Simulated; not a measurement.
# Pt(111) + 2 layers Au(111) / 5.0 Å vacuum / Pt(111) under bias, part 2 of 2

Aim: the current through Pt(111) + 2 layers Au(111) / 5.0 Å vacuum / Pt(111) against voltage, with the density solved under bias.

unnamed code; plane-wave DFT, PBE, PAW files; density and current solved under bias between two reservoirs (Landauer), atoms on ideal sites.

So far. Step 2 (The bias sweep): The biased cycles converged, and the potential of a lead differs from one period to the next by at most 32 meV, within some hundredths of an eV as wanted.

### Step 4. The same junction, with changed settings: output.current_voltage.de = 0.01

The run is repeated with changed settings as a check of sensitivity.

This step: plane-wave DFT, PBE, PAW files; density and current solved under bias between two reservoirs (Landauer), atoms on ideal sites; changed: output.current_voltage.de = 0.01.

Input file input.yaml:

```yaml
crystal:
  lattice:
    - [2.7731313745, 0.0, 0.0]
    - [-1.3865656872, 2.4016022183, 0.0]
    - [0.0, 0.0, 69.2364499509]
  atoms:
    - { symbol: Pt, position: [0.0, 0.0, 0.1011028151] }
    - { symbol: Pt, position: [0.3333333333, 0.6666666667, 0.133805998] }
    - { symbol: Pt, position: [0.6666666667, 0.3333333333, 0.1665091809] }
    - { symbol: Pt, position: [0.0, 0.0, 0.1992123638] }
    - { symbol: Pt, position: [0.3333333333, 0.6666666667, 0.2319155467] }
    - { symbol: Pt, position: [0.6666666667, 0.3333333333, 0.2646187296] }
    - { symbol: Pt, position: [0.0, 0.0, 0.2973219125] }
    - { symbol: Pt, position: [0.3333333333, 0.6666666667, 0.3300250954] }
    - { symbol: Pt, position: [0.6666666667, 0.3333333333, 0.3627282783] }
    - { symbol: Pt, position: [0.0, 0.0, 0.3954314612] }
    - { symbol: Pt, position: [0.3333333333, 0.6666666667, 0.4281346441] }
    - { symbol: Au, position: [0.6666666667, 0.3333333333, 0.4628738435] }
    - { symbol: Au, position: [0.0, 0.0, 0.4996490594] }
    - { symbol: Pt, position: [0.6666666667, 0.3333333333, 0.5718653559] }
    - { symbol: Pt, position: [0.0, 0.0, 0.6045685388] }
    - { symbol: Pt, position: [0.3333333333, 0.6666666667, 0.6372717217] }
    - { symbol: Pt, position: [0.6666666667, 0.3333333333, 0.6699749046] }
    - { symbol: Pt, position: [0.0, 0.0, 0.7026780875] }
    - { symbol: Pt, position: [0.3333333333, 0.6666666667, 0.7353812704] }
    - { symbol: Pt, position: [0.6666666667, 0.3333333333, 0.7680844533] }
    - { symbol: Pt, position: [0.0, 0.0, 0.8007876362] }
    - { symbol: Pt, position: [0.3333333333, 0.6666666667, 0.8334908191] }
    - { symbol: Pt, position: [0.6666666667, 0.3333333333, 0.866194002] }
    - { symbol: Pt, position: [0.0, 0.0, 0.8988971849] }
kpoints:
  mp_grid: { grid: [8, 8, 1] }
hamiltonian:
  xc: pbe
scf:
  occupations: { method: fermi_dirac, width: 0.1 }
  max_iter: 80
output:
  current_voltage:
    leads: [[4, 5], [17, 18]]
    bias: [0.5, -0.5, 1.0, -1.0]
    kmesh: [18, 18]
    de: 0.01
    electrode_ends: [12, 13]
  write_potential: true
  write_density: true
  volumetric_format: npy
```

The run is started by

```
dft run input.yaml --threads 4 --pin off --max-ram 15360MiB --backend cpu --events-out ev --progress --plain --runs-dir out
```

Numbers of over 12 decimals in the logs are rounded to 6 here.

The log of the run:

```text
[...]
Crystal: 24 atoms, lattice volume = 461.112 Å³
Basis set: ecut = 420 eV, 9063 PW (Γ)
Bands: 261, of which v1, the nominal top of the filled ones, is band 217 counted from 1 (216 counted from 0)
Symmetry: 6 space group operations
[...]
k-points: 10 of 64 (time reversal used)
[...]
SCF iter   1: F=—  HF=-301803.921801 eV  |F-HF|=—  |Δ(HF+E_count)|=         —  Δρ=3.67e-2  dr2=1.50e3  ethr=1.77e-3  ⟨swp⟩=6.7  Hψ=10087  notcnv=0  defer=108
[...]
SCF iter  12: F=-301802.953528 eV  HF=-301802.953528 eV  |F-HF|=1.51e-8  |Δ(HF+E_count)|=   1.40e-9  Δρ=6.60e-7  dr2=1.62e-8  ethr=2.30e-11  ⟨swp⟩=12.4  Hψ=9438  notcnv=0
SCF 1 converged in 12 iterations: F = -301802.953528 eV  dr2 = 1.62e-8
[...]
bias +0 V, iteration  1: dr2 1.80e-1 eV, mean Fermi level 17.1576 eV
bias +0 V, iteration  2: dr2 4.24e-3 eV, mean Fermi level 17.1544 eV
bias +0 V, iteration  3: dr2 2.49e-3 eV, mean Fermi level 17.1573 eV
bias +0 V, iteration  4: dr2 3.54e-4 eV, mean Fermi level 17.1574 eV
bias +0 V, iteration  5: dr2 6.96e-5 eV, mean Fermi level 17.1581 eV
bias +0 V, iteration  6: dr2 1.15e-5 eV, mean Fermi level 17.1581 eV
bias +0 V, iteration  7: dr2 3.25e-6 eV, mean Fermi level 17.1581 eV
bias +0 V, iteration  8: dr2 3.57e-7 eV, mean Fermi level 17.1580 eV
bias +0 V, iteration  9: dr2 1.25e-7 eV, mean Fermi level 17.1580 eV
bias +0 V, iteration 10: dr2 8.40e-9 eV, mean Fermi level 17.1580 eV
bias +0.5 V, iteration  1: dr2 2.51e3 eV, mean Fermi level 17.1838 eV
bias +0.5 V, iteration  2: dr2 5.67e2 eV, mean Fermi level 17.1513 eV
bias +0.5 V, iteration  3: dr2 2.16e0 eV, mean Fermi level 17.1412 eV
bias +0.5 V, iteration  4: dr2 8.01e-1 eV, mean Fermi level 17.1421 eV
bias +0.5 V, iteration  5: dr2 4.29e-2 eV, mean Fermi level 17.1421 eV
bias +0.5 V, iteration  6: dr2 5.23e-3 eV, mean Fermi level 17.1418 eV
bias +0.5 V, iteration  7: dr2 1.96e-4 eV, mean Fermi level 17.1418 eV
bias +0.5 V, iteration  8: dr2 2.34e-4 eV, mean Fermi level 17.1421 eV
bias +0.5 V, iteration  9: dr2 1.46e-5 eV, mean Fermi level 17.1420 eV
bias +0.5 V, iteration 10: dr2 9.16e-7 eV, mean Fermi level 17.1420 eV
bias +0.5 V, iteration 11: dr2 1.05e-7 eV, mean Fermi level 17.1420 eV
bias +0.5 V, iteration 12: dr2 6.56e-8 eV, mean Fermi level 17.1420 eV
bias -0.5 V, iteration  1: dr2 7.71e-4 eV, mean Fermi level 17.1740 eV
bias -0.5 V, iteration  2: dr2 2.78e-4 eV, mean Fermi level 17.1745 eV
bias -0.5 V, iteration  3: dr2 4.29e-5 eV, mean Fermi level 17.1743 eV
bias -0.5 V, iteration  4: dr2 3.97e-6 eV, mean Fermi level 17.1745 eV
bias -0.5 V, iteration  5: dr2 1.23e-6 eV, mean Fermi level 17.1744 eV
bias -0.5 V, iteration  6: dr2 2.65e-7 eV, mean Fermi level 17.1744 eV
bias -0.5 V, iteration  7: dr2 4.90e-8 eV, mean Fermi level 17.1744 eV
bias +1 V, iteration  1: dr2 1.25e-2 eV, mean Fermi level 17.1252 eV
bias +1 V, iteration  2: dr2 2.66e-2 eV, mean Fermi level 17.1236 eV
bias +1 V, iteration  3: dr2 4.04e-3 eV, mean Fermi level 17.1239 eV
bias +1 V, iteration  4: dr2 1.32e-3 eV, mean Fermi level 17.1239 eV
bias +1 V, iteration  5: dr2 1.89e-4 eV, mean Fermi level 17.1239 eV
bias +1 V, iteration  6: dr2 1.12e-4 eV, mean Fermi level 17.1239 eV
bias +1 V, iteration  7: dr2 1.16e-5 eV, mean Fermi level 17.1238 eV
bias +1 V, iteration  8: dr2 1.19e-6 eV, mean Fermi level 17.1238 eV
bias +1 V, iteration  9: dr2 5.90e-7 eV, mean Fermi level 17.1238 eV
bias +1 V, iteration 10: dr2 4.92e-8 eV, mean Fermi level 17.1238 eV
bias -1 V, iteration  1: dr2 1.87e-2 eV, mean Fermi level 17.1923 eV
bias -1 V, iteration  2: dr2 5.68e-3 eV, mean Fermi level 17.1914 eV
bias -1 V, iteration  3: dr2 2.15e-2 eV, mean Fermi level 17.1903 eV
bias -1 V, iteration  4: dr2 1.76e-3 eV, mean Fermi level 17.1903 eV
bias -1 V, iteration  5: dr2 1.90e-3 eV, mean Fermi level 17.1903 eV
bias -1 V, iteration  6: dr2 3.78e-4 eV, mean Fermi level 17.1903 eV
bias -1 V, iteration  7: dr2 5.33e-5 eV, mean Fermi level 17.1903 eV
bias -1 V, iteration  8: dr2 1.00e-5 eV, mean Fermi level 17.1902 eV
bias -1 V, iteration  9: dr2 3.86e-5 eV, mean Fermi level 17.1901 eV
bias -1 V, iteration 10: dr2 1.50e-6 eV, mean Fermi level 17.1902 eV
bias -1 V, iteration 11: dr2 8.13e-8 eV, mean Fermi level 17.1902 eV
transmission: 174 of 1739 steps passed
transmission: 348 of 1739 steps passed
[...]
transmission: 1739 of 1739 steps passed
[...]
SCF converged after 12 iterations
Free energy (F): -301802.953528 eV
[...]
Internal energy: -301801.642286 eV  (E = F + TS)
E sigma→0 (E₀):  -301802.297907 eV
Entropy (-TS):   -1.311242 eV (-54.635 meV/atom)
Fermi energy:    17.154845 eV
[...]
--- Band table (eV; the first three rows and the last of 10) ---
  k-point 0: bands = [... 213 lower, 15.8974, 15.9328, 15.9328, 16.0203, 16.1387, 16.2024, 16.2024, 16.2429, ... 40 higher]
  k-point 1: bands = [... 213 lower, 15.8104, 15.8300, 15.9733, 15.9963, 16.0107, 16.1506, 16.2463, 16.2786, ... 40 higher]
  k-point 2: bands = [... 213 lower, 16.0691, 16.1902, 16.1975, 16.2027, 16.3464, 16.3653, 16.5854, 16.6192, ... 40 higher]
  k-point 9: bands = [... 213 lower, 17.1911, 17.2022, 17.2095, 20.5615, 20.7364, 21.0811, 21.0826, 21.0842, ... 40 higher]
--- Current–voltage curve ---
[...]
electrodes : end at 34.59 and 39.59 Å
  density    : 276 bands, filled at a thermal energy of 1.000e-1 eV; current at 300 K
[...]
-0.5    -1.7808e-6          -1.6499e-6           -1.7814e-6      2.1800e-11     -0.495          -7.18e-3           31.7   7
[...]
-1    -3.7086e-6          -3.4112e-6           -3.7088e-6      1.0120e-10     -0.989          -1.45e-2           32.1   11
  At 0 V the conductance is 3.3003e-6 S, 4.9554e13 S/m².
```

Run time: 23 min. Hardware: 4 threads of Arm Neoverse V1, shared host; peak memory 3.1 GiB.

This step gave:

- I/V at the lowest positive bias, per cell: 0.03914 G₀

Cell area 6.660 Å². Current through one cell, I against bias:

```tsv
bias (V)	current through one cell, I (μA)
-1.000	-3.71
-0.500	-1.78
0.000	0
0.500	1.52
1.000	2.82
```

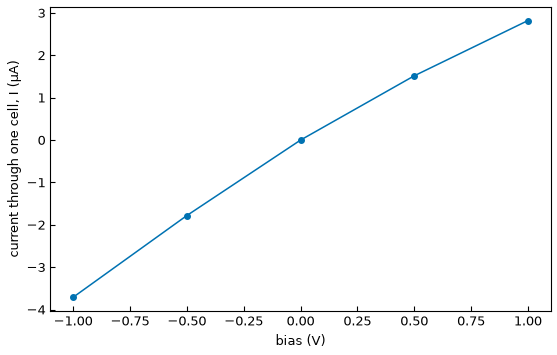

Current through one cell, I, plotted against bias.

Curves for up to five of the biases; the window between the two Fermi levels is ±V/2. The transmission per spin, zone mean by energy, zero at the mean Fermi level; read off at these points:

```tsv
energy (eV)	0 V	0.5 V	-0.5 V	1 V	-1 V
-0.70	-	-	-	0.0154	0.0497
-0.60	-	-	-	0.0193	0.0522
-0.50	-	0.0311	0.0486	0.0211	0.0532
-0.40	-	0.0405	0.0539	0.0235	0.0539
-0.37	-	0.0531	0.0541	0.0240	0.0573
-0.30	-	0.0419	0.0542	0.0276	0.0597
-0.28	-	0.0418	0.0567	0.0291	0.0555
-0.20	0.0449	0.0389	0.0518	0.0358	0.0537
-0.15	0.0464	0.0393	0.0522	0.0387	0.0523
-0.12	0.0433	0.0398	0.0528	0.0493	0.0509
-0.10	0.0434	0.0391	0.0525	0.0433	0.0504
-0.03	0.0448	0.0384	0.0446	0.0400	0.0507
0.00	0.0405	0.0380	0.0440	0.0399	0.0480
0.08	0.0428	0.0384	0.0437	0.0402	0.0449
0.10	0.0425	0.0389	0.0440	0.0407	0.0438
0.16	0.0414	0.0393	0.0391	0.0410	0.0427
0.20	0.0375	0.0400	0.0393	0.0413	0.0425
0.30	-	0.0403	0.0358	0.0410	0.0409
0.40	-	0.0405	0.0355	0.0408	0.0380
0.50	-	0.0409	0.0345	0.0397	0.0370
0.60	-	-	-	0.0396	0.0412
0.70	-	-	-	0.0402	0.0312
```

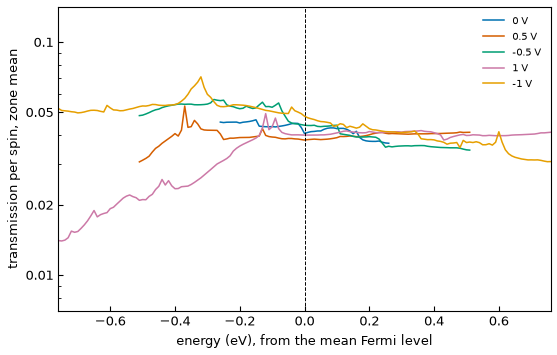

Transmission per spin, zone mean against energy.

Table of open channels of the leads at 0 V, zone mean by energy, zero at the Fermi level:

```tsv
energy (eV)	channels left	channels right
-0.2500	1.97	1.93
-0.2000	2.02	2.02
-0.1500	2.15	2.12
-0.1000	1.93	1.93
-0.0500	1.91	1.95
0.0000	1.84	1.84
0.0500	1.83	1.79
0.1000	1.64	1.64
0.1500	1.40	1.36
0.2000	1.19	1.19
0.2500	1.18	1.21
```

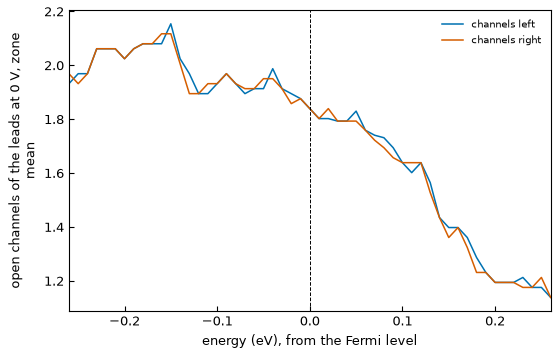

Open channels of the leads at 0 V, zone mean, plotted against energy.

Table of Hartree potential energy less that at 0 V, planar mean by z:

```tsv
z (Å)	0.5 V (eV)	-0.5 V (eV)	1 V (eV)	-1 V (eV)
10	0.234	-0.233	0.466	-0.467
20	0.231	-0.232	0.461	-0.464
30	0.230	-0.231	0.460	-0.462
40	-0.261	0.262	-0.523	0.523
50	-0.263	0.263	-0.529	0.524
60	-0.266	0.266	-0.534	0.532
```

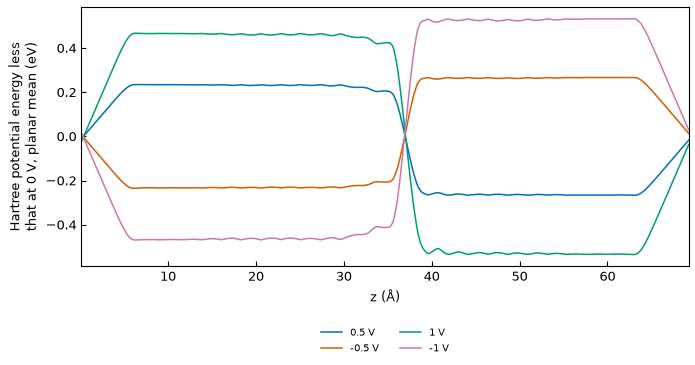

Hartree potential energy less that at 0 V, planar mean against z.

The conductance at 0 V is unchanged within 0.05 %.

### Step 5. Results

```yaml
conductance_at_0_v: 5.0e13 S/m²
current_density_at_minus_1_v: -5.57e13 A/m²
current_density_at_minus_0p5_v: -2.67e13 A/m²
current_density_at_0p5_v: 2.28e13 A/m²
current_density_at_1_v: 4.23e13 A/m²
voltage_drop_at_1_v: 0.991 V
```

The junction passes 4.2e13 A/m² at 1 V and has a conductance of 5.0e13 S/m² at 0 V. With 0.043 G0 per surface cell the junction is in the tunnelling regime. 99.1 % of the bias falls between the cuts in the two leads at 1 V, the rest at the reservoirs. From 0.5 to 1 V in size, I/V changes by a factor of 0.93 on the positive branch (near linear) and 1.0 on the negative one (near linear). At ±1 V the current is 1.3 times larger when the upper lead has the higher Fermi level, and the half mesh gives the same sense (1.4). On every other k-point the current differs by up to 15 % (at 1 V), so the mesh isn't converged. Spin-orbit coupling is left out, which matters for Au and Pt. Au(111) is compressed by 3.8 % in plane to fit Pt(111), at its own atomic volume.

[Logs are printed without paths, hosts, clocks, repeated set-up lines and the standing remarks that a program may print on its own settings, such as how far it seeks lower states.]

[Hosts, paths, dates, database ids (printed as entryN), source tags and the programs' standing remarks are cut or masked in the printed files.]
